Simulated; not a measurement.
# Ge2S3: one candidate structure, part 3 of 3

Aim: relax Ge2S3 from this start, A-type sesquioxide type (P-3m1, No. 164), and see where it ends.

DFT r2SCAN, scalar-relativistic, plane waves, PAW. Earlier steps stand in the parts before.

### 4 Full relaxation

File input.yaml:

```yaml
crystal:
  lattice:
    - [3.6010425894, 0.0, 0.0]
    - [-1.8005212947, 3.1185943625, 0.0]
    - [0.0, 0.0, 8.7806797593]
  atoms:
    - { symbol: Ge, position: [0.3333333333, 0.6666666667, 0.1780135182] }
    - { symbol: Ge, position: [0.6666666667, 0.3333333333, 0.8219864818] }
    - { symbol: S, position: [0.0, 0.0, 0.0] }
    - { symbol: S, position: [0.3333333333, 0.6666666667, 0.6784344309] }
    - { symbol: S, position: [0.6666666667, 0.3333333333, 0.3215655691] }
basis:
  ecutwfc: 500
kpoints:
  mp_grid: { grid: [12, 12, 4] }
hamiltonian:
  xc: r2scan
scf:
  occupations: { method: gaussian, width: 0.1 }
output:
  forces: true
  stress: true
  eigenvalues: true
relax:
  adjacent_minimum: "off"
  f_tol: 0.01
  max_steps: 80
  cell: { stress_tol: 0.05 }
```

Started as:

```
$ dft run input.yaml --threads 1 --pin off --max-ram 2560MiB --backend cpu --events-out ev --progress --plain --runs-dir out
```

Standard output:

```text
Warning: RAYON_NUM_THREADS=1 ignored (pool sized by the plan → 1); use --threads N
Engine: dft, x86_64-unknown-linux-gnu
Pseudopotentials: kind: paw
Pseudopotential: Ge, paw, valence charge 14, recommended cutoff 500 eV (meta_gga), Ge.paw
Pseudopotential: S, paw, valence charge 6, recommended cutoff 500 eV (meta_gga), S.paw
Functional definition: r2SCAN
  parameter k0 = 0.174
  parameter k1 = 0.065
  parameter a1 = 4.9479
  exchange = r2scan_x(k0 = k0, k1 = k1, a1 = a1)
  correlation = r2scan_c
Crystal: 5 atoms, lattice volume = 98.609 Å³
Basis set: ecut = 500 eV, 2541 PW (Γ), exchange–correlation on 108×108×288 points (64 copies of the dense FFT grid, shifted against one another)
Bands: 28, of which v1, the nominal top of the filled ones, is band 23 counted from 1 (22 counted from 0)
Symmetry: 12 space group operations
Space group: P-3m1 (ITA 164), of the structure as read, at distance tolerance 4.6e-5 Å
k-points: 69 of 576
Non-local potential: Ge, projectors of the file, l = 0: 2, l = 1: 2, l = 2: 3, l = 3: 1
Non-local potential: S, projectors of the file, l = 0: 2, l = 1: 2, l = 2: 2
PAW form: soft (Blöchl's): semilocal exchange-correlation on the pseudo side does not see the compensation charge
PAW frozen core: Ge, regenerated for the run's functional (the file was generated under x = pbe(κ = 0.804, μ = 0.2195149727645171), c = pbe(β = 0.06672455060314922))
PAW frozen core: S, regenerated for the run's functional (the file was generated under x = pbe(κ = 0.804, μ = 0.2195149727645171), c = pbe(β = 0.06672455060314922))
PAW one-centre angular grid: Ge, 590 points (default); XC on 160 Gauss nodes
PAW one-centre angular grid: S, 302 points (default); XC on 160 Gauss nodes
Initial density: superposition of atomic densities (neutral atoms: chi_scale 0, normalization atom), corrected by the library's trained network
Initial wavefunctions: pseudopotential atomic-orbital guess
Functional: x = r2scan, c = r2scan; τ floored in thin density (d = 2e-4 eV/Å³)
SCF iter   1: F=—  HF=-11324.292145 eV  |F-HF|=—  |Δ(HF+E_count)|=         —  Δρ=7.05e-3  dr2=3.54e-2  dr2_τ=1.75e-2  ethr=1.77e-3  ⟨swp⟩=5.6  Hψ=8432  notcnv=0
preconditioner: auto → LDOS  [metal: Δε(μ)=0.051 eV  Ē_g=10.088 eV  σ=0.100 eV  W_gap=0.27  n_scr=24 (ndim 8)  ℏωp=19.1 eV  f_vac=0.037  D(μ)=1.14/eV (n_scr^D=4)  β→1.0]
SCF iter   2: F=—  HF=-11324.360756 eV  |F-HF|=—  |Δ(HF+E_count)|=   6.86e-2  Δρ=4.07e-3  dr2=1.94e-2  dr2_τ=7.46e-4  ethr=7.70e-5  ⟨swp⟩=2.0  Hψ=4390  notcnv=0  defer=26
SCF iter   3: F=—  HF=-11324.348306 eV  |F-HF|=—  |Δ(HF+E_count)|=   1.25e-2  Δρ=7.90e-4  dr2=4.00e-4  dr2_τ=7.78e-6  ethr=4.22e-5  ⟨swp⟩=2.0  Hψ=3501  notcnv=0  defer=26
SCF iter   4: F=—  HF=-11324.348328 eV  |F-HF|=—  |Δ(HF+E_count)|=   2.15e-5  Δρ=1.82e-4  dr2=3.42e-5  dr2_τ=2.79e-6  ethr=8.69e-7  ⟨swp⟩=2.0  Hψ=3498  notcnv=0  defer=26
SCF iter   5: F=—  HF=-11324.348307 eV  |F-HF|=—  |Δ(HF+E_count)|=   2.07e-5  Δρ=3.57e-5  dr2=1.04e-6  dr2_τ=2.40e-8  ethr=7.42e-8  ⟨swp⟩=2.0  Hψ=3495  notcnv=0  defer=26
SCF iter   6: F=-11324.348306 eV  HF=-11324.348306 eV  |F-HF|=7.47e-8  |Δ(HF+E_count)|=   9.70e-7  Δρ=8.36e-6  dr2=9.96e-8  dr2_τ=4.39e-9  ethr=2.17e-10  ⟨swp⟩=7.8  Hψ=9785  notcnv=0
SCF 1 converged in 6 iterations: F = -11324.348306 eV  dr2 = 9.96e-8
relax step   1: F+E_penalty+E_count = -11324.34830581 eV  Δ(F+E_penalty+E_count) = +0.000e0 eV  max|allowed force component| = 9.543e-2 eV/Å  Δτ_max = 0.0000 Å  P = +0.094 GPa  Ω = 98.609 Å³  (6 SCF iters, dr2 threshold 1.00e-7 eV, accepted)
Crystal: 5 atoms, lattice volume = 96.735 Å³
Basis set: ecut = 500 eV, 2505 PW (Γ), exchange–correlation on 108×108×288 points (64 copies of the dense FFT grid, shifted against one another)
Initial density: handed on by an earlier stage of this run
Initial wavefunctions: those handed on with the density
iter 1 solved again at ethr=4.46e-5 eV; its pass at ethr=3.10e-3 eV (dr2=2.05e-2 eV) is discarded
SCF iter   1: F=—  HF=-11324.326923 eV  |F-HF|=—  |Δ(HF+E_count)|=         —  Δρ=5.30e-3  dr2=2.15e-2  dr2_τ=5.56e-2  ethr=4.46e-5  ⟨swp⟩=1.7  Hψ=10462  notcnv=0
preconditioner: auto → LDOS  [metal: Δε(μ)=0.022 eV  Ē_g=10.065 eV  σ=0.100 eV  W_gap=0.12  n_scr=24 (ndim 8)  ℏωp=19.3 eV  f_vac=0.022  D(μ)=1.42/eV (n_scr^D=4)  β→1.0]
SCF iter   2: F=—  HF=-11324.349840 eV  |F-HF|=—  |Δ(HF+E_count)|=   2.29e-2  Δρ=2.70e-3  dr2=1.19e-2  dr2_τ=2.74e-4  ethr=4.46e-5  ⟨swp⟩=2.0  Hψ=3866  notcnv=0
SCF iter   3: F=—  HF=-11324.346100 eV  |F-HF|=—  |Δ(HF+E_count)|=   3.74e-3  Δρ=5.44e-4  dr2=2.12e-4  dr2_τ=7.42e-6  ethr=2.58e-5  ⟨swp⟩=2.3  Hψ=3219  notcnv=0
SCF iter   4: F=—  HF=-11324.346195 eV  |F-HF|=—  |Δ(HF+E_count)|=   9.46e-5  Δρ=1.90e-4  dr2=6.02e-5  dr2_τ=1.84e-6  ethr=4.61e-7  ⟨swp⟩=2.0  Hψ=3524  notcnv=0
SCF iter   5: F=—  HF=-11324.346179 eV  |F-HF|=—  |Δ(HF+E_count)|=   1.58e-5  Δρ=2.98e-5  dr2=1.22e-6  dr2_τ=4.02e-8  ethr=1.31e-7  ⟨swp⟩=2.0  Hψ=3523  notcnv=0
SCF iter   6: F=-11324.346179 eV  HF=-11324.346179 eV  |F-HF|=9.55e-9  |Δ(HF+E_count)|=   2.74e-7  Δρ=6.77e-6  dr2=3.26e-8  dr2_τ=2.48e-9  ethr=1.09e-9  ⟨swp⟩=6.9  Hψ=8557  notcnv=0
SCF 2 converged in 6 iterations: F = -11324.346179 eV  dr2 = 3.26e-8
relax step   2: F+E_penalty+E_count = -11324.34617906 eV  Δ(F+E_penalty+E_count) = +2.127e-3 eV  max|allowed force component| = 1.891e-1 eV/Å  Δτ_max = 0.0798 Å  P = +0.026 GPa  Ω = 96.735 Å³  energy of the carried Pulay correction = +4.406e-4 eV  (6 SCF iters, dr2 threshold 5.00e-7 eV, rejected (line search))
Crystal: 5 atoms, lattice volume = 98.480 Å³
Basis set: ecut = 500 eV, 2529 PW (Γ), exchange–correlation on 108×108×288 points (64 copies of the dense FFT grid, shifted against one another)
iter 1 solved again at ethr=2.66e-5 eV; its pass at ethr=3.10e-3 eV (dr2=1.22e-2 eV) is discarded
SCF iter   1: F=—  HF=-11324.307706 eV  |F-HF|=—  |Δ(HF+E_count)|=         —  Δρ=4.14e-3  dr2=1.20e-2  dr2_τ=3.76e-2  ethr=2.66e-5  ⟨swp⟩=1.0  Hψ=10075  notcnv=0
preconditioner: auto → LDOS  [metal: Δε(μ)=0.031 eV  Ē_g=10.088 eV  σ=0.100 eV  W_gap=0.17  n_scr=24 (ndim 8)  ℏωp=19.1 eV  f_vac=0.038  D(μ)=1.14/eV (n_scr^D=4)  β→1.0]
SCF iter   2: F=—  HF=-11324.360602 eV  |F-HF|=—  |Δ(HF+E_count)|=   5.29e-2  Δρ=2.14e-3  dr2=7.41e-3  dr2_τ=1.79e-4  ethr=2.60e-5  ⟨swp⟩=2.0  Hψ=3866  notcnv=0
SCF iter   3: F=—  HF=-11324.358322 eV  |F-HF|=—  |Δ(HF+E_count)|=   2.28e-3  Δρ=4.36e-4  dr2=1.37e-4  dr2_τ=4.56e-6  ethr=1.61e-5  ⟨swp⟩=3.0  Hψ=3619  notcnv=0
SCF iter   4: F=—  HF=-11324.358390 eV  |F-HF|=—  |Δ(HF+E_count)|=   6.83e-5  Δρ=1.44e-4  dr2=4.34e-5  dr2_τ=1.15e-6  ethr=2.99e-7  ⟨swp⟩=2.0  Hψ=3526  notcnv=0
SCF iter   5: F=—  HF=-11324.358379 eV  |F-HF|=—  |Δ(HF+E_count)|=   1.16e-5  Δρ=2.28e-5  dr2=7.15e-7  dr2_τ=4.59e-8  ethr=9.43e-8  ⟨swp⟩=2.2  Hψ=3341  notcnv=0
SCF iter   6: F=—  HF=-11324.358379 eV  |F-HF|=—  |Δ(HF+E_count)|=   3.46e-7  Δρ=4.34e-6  dr2=2.47e-8  dr2_τ=1.58e-9  ethr=1.56e-9  ⟨swp⟩=2.7  Hψ=3375  notcnv=0
SCF iter   7: F=—  HF=-11324.358379 eV  |F-HF|=—  |Δ(HF+E_count)|=   1.97e-8  Δρ=8.81e-7  dr2=8.83e-10  dr2_τ=8.45e-11  ethr=5.37e-11  ⟨swp⟩=2.0  Hψ=2817  notcnv=0
SCF iter   8: F=—  HF=-11324.358379 eV  |F-HF|=—  |Δ(HF+E_count)|=  7.49e-10  Δρ=3.20e-7  dr2=8.00e-11  dr2_τ=2.44e-12  ethr=1.92e-12  ⟨swp⟩=2.0  Hψ=3526  notcnv=0
SCF iter   9: F=-11324.358379 eV  HF=-11324.358379 eV  |F-HF|=3.64e-12  |Δ(HF+E_count)|=  5.82e-11  Δρ=7.97e-8  dr2=5.38e-12  dr2_τ=1.64e-13  ethr=1.00e-12  ⟨swp⟩=4.2  Hψ=7027  notcnv=0
SCF 3 converged in 9 iterations: F = -11324.358379 eV  dr2 = 5.38e-12
relax step   3: F+E_penalty+E_count = -11324.35837929 eV  Δ(F+E_penalty+E_count) = -1.007e-2 eV  max|allowed force component| = 8.906e-3 eV/Å  Δτ_max = 0.0145 Å  P = -0.047 GPa  Ω = 98.480 Å³  energy of the carried Pulay correction = +3.011e-5 eV  (9 SCF iters, accepted)
[... 8 lines left out ...]
relax step   4: F+E_penalty+E_count = -11324.35918336 eV  Δ(F+E_penalty+E_count) = -8.041e-4 eV  max|allowed force component| = 1.001e-2 eV/Å  Δτ_max = 0.0067 Å  P = -0.038 GPa  Ω = 98.721 Å³  energy of the carried Pulay correction = -2.624e-5 eV  (4 SCF iters, dr2 threshold 2.29e-7 eV, accepted)
[... 9 lines left out ...]
relax step   5: F+E_penalty+E_count = -11324.35906817 eV  Δ(F+E_penalty+E_count) = +1.152e-4 eV  max|allowed force component| = 3.380e-2 eV/Å  Δτ_max = 0.0048 Å  P = +0.188 GPa  Ω = 98.594 Å³  energy of the carried Pulay correction = +3.491e-6 eV  (5 SCF iters, dr2 threshold 6.27e-9 eV, rejected (line search))
[... 11 lines left out ...]
relax step   6: F+E_penalty+E_count = -11324.35920624 eV  Δ(F+E_penalty+E_count) = -2.288e-5 eV  max|allowed force component| = 1.592e-3 eV/Å  Δτ_max = 0.0023 Å  P = +0.003 GPa  Ω = 98.739 Å³  energy of the carried Pulay correction = -3.037e-5 eV  (7 SCF iters, accepted)
Initial wavefunctions: pseudopotential atomic-orbital guess (no wavefunctions were taken with the density)
iter 1 solved again at ethr=2.28e-7 eV; its pass at ethr=3.10e-3 eV (dr2=1.05e-4 eV) is discarded
SCF iter   1: F=—  HF=-11324.359220 eV  |F-HF|=—  |Δ(HF+E_count)|=         —  Δρ=6.15e-5  dr2=9.96e-8  dr2_τ=1.95e-7  ethr=2.28e-7  ⟨swp⟩=3.2  Hψ=13143  notcnv=0
preconditioner: auto → LDOS  [metal: Δε(μ)=0.032 eV  Ē_g=10.091 eV  σ=0.100 eV  W_gap=0.17  n_scr=24 (ndim 8)  ℏωp=19.1 eV  f_vac=0.039  D(μ)=1.18/eV (n_scr^D=4)  β→1.0]
SCF iter   2: F=—  HF=-11324.359245 eV  |F-HF|=—  |Δ(HF+E_count)|=   2.48e-5  Δρ=3.46e-6  dr2=6.48e-9  dr2_τ=2.57e-10  ethr=2.17e-10  ⟨swp⟩=3.0  Hψ=4143  notcnv=0
SCF iter   3: F=—  HF=-11324.359245 eV  |F-HF|=—  |Δ(HF+E_count)|=   5.07e-9  Δρ=2.01e-6  dr2=3.02e-9  dr2_τ=1.56e-10  ethr=1.41e-11  ⟨swp⟩=2.0  Hψ=3529  notcnv=0
SCF iter   4: F=—  HF=-11324.359245 eV  |F-HF|=—  |Δ(HF+E_count)|=   2.16e-9  Δρ=7.25e-7  dr2=4.36e-10  dr2_τ=4.70e-12  ethr=6.56e-12  ⟨swp⟩=2.0  Hψ=3370  notcnv=0
SCF iter   5: F=-11324.359245 eV  HF=-11324.359245 eV  |F-HF|=5.09e-11  |Δ(HF+E_count)|=  4.86e-10  Δρ=1.62e-7  dr2=2.07e-11  dr2_τ=3.03e-13  ethr=1.00e-12  ⟨swp⟩=3.2  Hψ=8105  notcnv=0
SCF 7 converged in 5 iterations: F = -11324.359245 eV  dr2 = 2.07e-11
relax step   7: F+E_penalty+E_count = -11324.35924486 eV  Δ(F+E_penalty+E_count) = -3.862e-5 eV  max|allowed force component| = 1.617e-3 eV/Å  Δτ_max = 0.0000 Å  P = +0.003 GPa  Ω = 98.739 Å³  stress off target by 1.17e-2 GPa  SCF on the basis re-selected at this cell (its energy is not comparable with the rows above)  (5 SCF iters)
basis re-selected at this cell: Δ(F+E_penalty+E_count) = -3.862e-5 eV, ΔP = +0.000 GPa vs the last step (what re-selecting the basis moved, of the pressure what is left beyond the Pulay correction that the steps carried, after the strain that the cell walked since its last selection, with what the two solves' SCF thresholds leave and, on support functions, any second-order correction that the steps lacked; it is no measure of the basis error at this ecutwfc). This SCF's stress stands 1.17e-2 GPa from its target on what of the cell is left free (relax.cell.stress_tol is 5.00e-2 GPa) and its largest allowed force component is 1.62e-3 eV/Å (relax.f_tol is 1.00e-2 eV/Å): within both
SCF converged after 5 iterations
Free energy (F): -11324.359245 eV
Harris-Foulkes:  -11324.359245 eV  (|F-HF|=5.09e-11)
Internal energy: -11324.353366 eV  (E = F + TS)
E sigma→0 (E₀):  -11324.356305 eV
Entropy (-TS):   -0.005879 eV (-1.176 meV/atom)
Fermi energy:    8.070957 eV
--- Per-component energies (eV) ---
  E_band       = -332.754043
  E_kinetic    = 539.651760
  E_local      = -6240.763304  (includes V_loc(G=0)·N_el)
  E_nonlocal   = 923.076973
  E_hartree    = 2751.639518
  E_xc         = -412.218208
  E_vxc        = -418.030896  (∫ρ·V_xc dr)
  E_paw        = -5894.019229  (= ΣΔE_a)
  E_vpaw       = -660.961637  (= ΣTr[D̂ρ^β])
  E_aug_tail   = 0.000033  (compensation charges beyond the density's cutoff)
  E_vtau       = 20.993547  (kinetic-family band-sum trace: ∫τ·v_τ [+ j·A + Jᵃ·Aᵃ] dr)
  E_ewald      = -2989.220077
  E_core_change = -2.500832  (= ΣΔE_core)
  E_smearing   = -0.005879  (= −TS)
  E_closure    = -0.000000  (closes the sum)
  Σ components = -11324.359245   (vs F -11324.359245, Δ=0.00e0)
--- Forces (eV/Å), atoms counted from 1 ---
  atom   1  Ge     0.00000000     0.00000000    -0.00131957
  atom   2  Ge    -0.00000000    -0.00000000     0.00131957
  atom   3  S      0.00000000    -0.00000000     0.00000000
  atom   4  S      0.00000000     0.00000000     0.00161683
  atom   5  S     -0.00000000    -0.00000000    -0.00161683
  max |Σ_I F_I| component: 2.31e-18 eV/Å
--- Stress (GPa, compression-positive) ---
       -0.001456       0.000000       0.000000
       -0.000000      -0.001456      -0.000000
        0.000000      -0.000000       0.011745
  P = ⅓ Tr σ = 0.0029 GPa (0.029 kbar)
--- Band table (eV; the first three rows and the last of 69) ---
  k-point 0: bands = ["-18.0236", "-18.0236", "-18.0209", "-18.0209", "-17.9934", "-17.9922", "-17.9922", "-17.9916", "-17.9882", "-17.9882", "-8.6552", "-7.5563", "-6.4233", "-0.6117", "1.7275", "5.3960", "5.3960", "5.5651", "5.5651", "5.7725", "5.7725", "5.9319", "7.2059", "9.0308", "9.8947", "10.4316", "10.4316", "12.0661"]
  k-point 1: bands = ["-18.0236", "-18.0236", "-18.0208", "-18.0208", "-17.9934", "-17.9922", "-17.9922", "-17.9916", "-17.9882", "-17.9882", "-8.6349", "-7.6296", "-6.3461", "-0.7915", "2.0868", "5.3434", "5.3866", "5.3866", "5.5978", "5.5978", "5.7479", "5.7479", "7.7245", "8.9229", "9.8653", "10.4188", "10.4188", "12.1261"]
  k-point 2: bands = ["-18.0236", "-18.0236", "-18.0208", "-18.0208", "-17.9934", "-17.9922", "-17.9922", "-17.9916", "-17.9882", "-17.9882", "-8.6127", "-7.6985", "-6.2745", "-0.9459", "2.4846", "4.8334", "5.3788", "5.3788", "5.6466", "5.6466", "5.7057", "5.7057", "8.2076", "8.7052", "9.8393", "10.4063", "10.4063", "12.1875"]
  k-point 68: bands = ["-18.0315", "-18.0315", "-18.0296", "-18.0174", "-17.9906", "-17.9903", "-17.9903", "-17.9882", "-17.9783", "-17.9783", "-5.9542", "-5.6225", "-5.6225", "-1.8066", "-1.8066", "1.1814", "2.1419", "2.1419", "2.8147", "4.2513", "4.2513", "4.9429", "8.0905", "8.0905", "11.8762", "12.3206", "12.3206", "12.9937"]
--- Relaxed structure (6 steps of the walk, 4 accepted, 1 SCFs on fresh bases) ---
  F+E_penalty+E_count = -11324.35924486 eV   max|allowed force component| = 1.617e-3 eV/Å   (the final SCF, on the basis selected at the relaxed cell)
  cell:  # Å, volume = 98.7392 Å³
    - [3.5728599450098915, -8.006248078276194e-34, 2.4936912055675883e-18]
    - [-1.7864299725049457, 3.094187476542438, -1.6704563617609176e-19]
    - [6.080545661756725e-18, 3.0402728308784143e-18, 8.931552546750941]
  atoms:
    - { symbol: Ge, position: [0.3333333333333333, 0.6666666666666666, 0.17859155403365984] }
    - { symbol: Ge, position: [0.6666666666666666, 0.3333333333333333, 0.8214084459663403] }
    - { symbol: S, position: [-2.698981629798771e-35, 5.853987023964097e-36, -1.1591269220898192e-69] }
    - { symbol: S, position: [0.3333333333333333, 0.6666666666666666, 0.6778054266531846] }
    - { symbol: S, position: [0.6666666666666666, 0.3333333333333333, 0.3221945733468156] }
```

Wall time 4.6 min (1 thread of AMD EPYC 7R43 (Zen 3), shared host); peak memory 0.74 GiB.

Relaxation path:

| step | energy from step 1 (eV/cell) | largest force component (eV/Å) | pressure (GPa) | volume (Å³) |
| --- | --- | --- | --- | --- |
| 1 | 0.0000 | 0.0954 | 0.09 | 98.61 |
| 2 | 0.0021 | 0.1891 | 0.03 | 96.74 |
| 3 | -0.0101 | 0.0089 | -0.05 | 98.48 |
| 4 | -0.0109 | 0.0100 | -0.04 | 98.72 |
| 5 | -0.0108 | 0.0338 | 0.19 | 98.59 |
| 6 | -0.0109 | 0.0016 | 0.00 | 98.74 |
| 7 | -0.0109 | 0.0016 | 0.00 | 98.74 |

Step 1 is the start. Step 7 repeats the geometry before it on a plane-wave basis chosen anew for that cell, so its energy need not be comparable with the rows above. Steps 2, 5 were tried and not accepted.

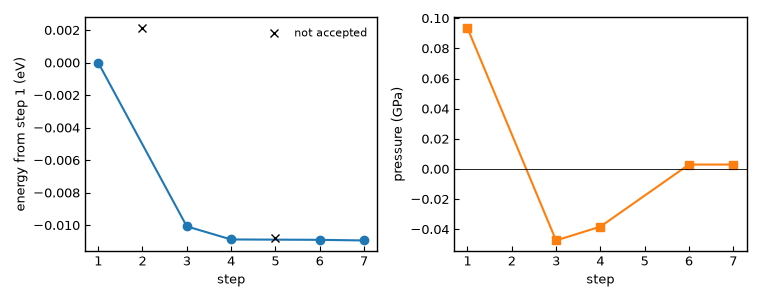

Energy and pressure along the relaxation.

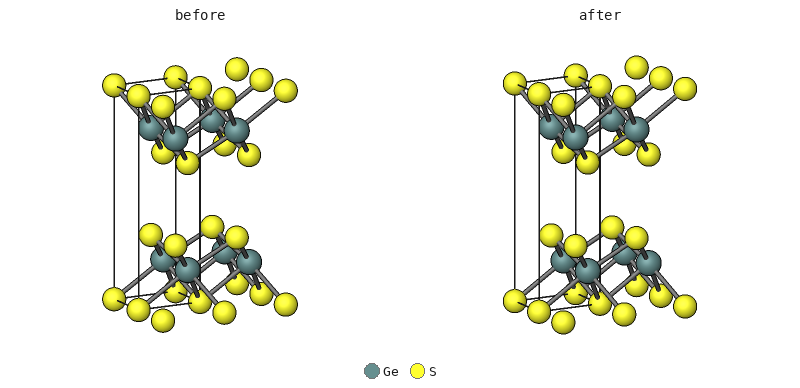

The structure before (left) and after (right) the relaxation, drawn at the same scale.

|  | before | after | change |
| --- | --- | --- | --- |
| a (Å) | 3.601 | 3.573 | -0.8 % |
| b (Å) | 3.601 | 3.573 | -0.8 % |
| c (Å) | 8.781 | 8.932 | +1.7 % |
| volume (Å³/atom) | 19.72 | 19.75 | +0.1 % |
| shortest distance (Å) | 2.431 | 2.429 | -0.1 % |
| space group (0.01 Å) | P-3m1 | P-3m1 | same |

The run keeps the 12 symmetry operations of the start, so it could not have lowered the symmetry.

### 5 Results

What follows sums up all 3 parts. Changes of volume or cell count from the first structure of part 1.

Formation energies count from the elements, computed with the same settings in runs not shown here.

```
                          quantity                                                                       value
                              cell  a = 3.573 Å, b = 3.573 Å, c = 8.932 Å, α = 90.00°, β = 90.00°, γ = 120.00°
                       space group                                                             P-3m1 (No. 164)
                            volume                                                               19.75 Å³/atom
                   gap on the mesh                                                                none (metal)
formation energy from the elements                                                              -0.220 eV/atom
```

What this shows: The space group stayed P-3m1, and from the first guess the volume went from 19.29 to 19.75 Å³/atom. With -0.22 eV/atom it lies under the elements, which doesn't yet make it stable against other compounds of them. Layers here are held mostly by dispersion, which this level lacks, so their spacing and the stiffness across them are unreliable there.
